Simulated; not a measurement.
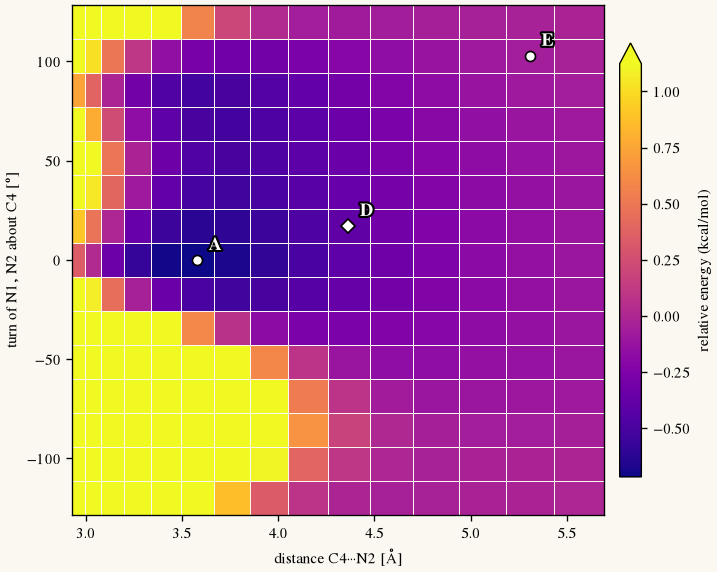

The pair N₂···CH₂F₂. 
- The turn is about an axis along (0.71, 0.69, 0.10) in the frame of the relaxed pair, normal to the line between the partners.
- First axis: distance C4···N2. Second axis: turn of N1, N2 about C4.
- The grid has 15 × 15 points.
- Energies are in kcal/mol, from the two partners far apart, frozen as in the relaxed pair, each in its own basis (no counterpoise correction).
- Energies and slopes of some neighbouring points disagree (a jump in structure or state, or too coarse a mesh).
- Computed with RHF/def2-SVPD.

In the figure: one coloured cell a grid point, one colour for all values above the top of the scale, lettered points.

**Is E the lowest point of the computed grid?**

No. E lies 0.7 kcal/mol above the lowest grid point, which is at distance C4···N2 = 3.579 Å, turn of N1, N2 about C4 = 0.0°.

**Rank the lettered points by energy, lowest first.**

A (−0.7 kcal/mol), D (−0.39 kcal/mol), E (−0.06 kcal/mol).

Timing: the run behind this (7 atoms in its input) needed 18 min on one thread of Arm Neoverse N1. The command was `dft run input.yaml --threads 1 --pin off --max-ram 2560MiB --backend cpu --events-out ev --progress --plain --runs-dir out`. The host was shared, so the time is rough. The program was a development build.
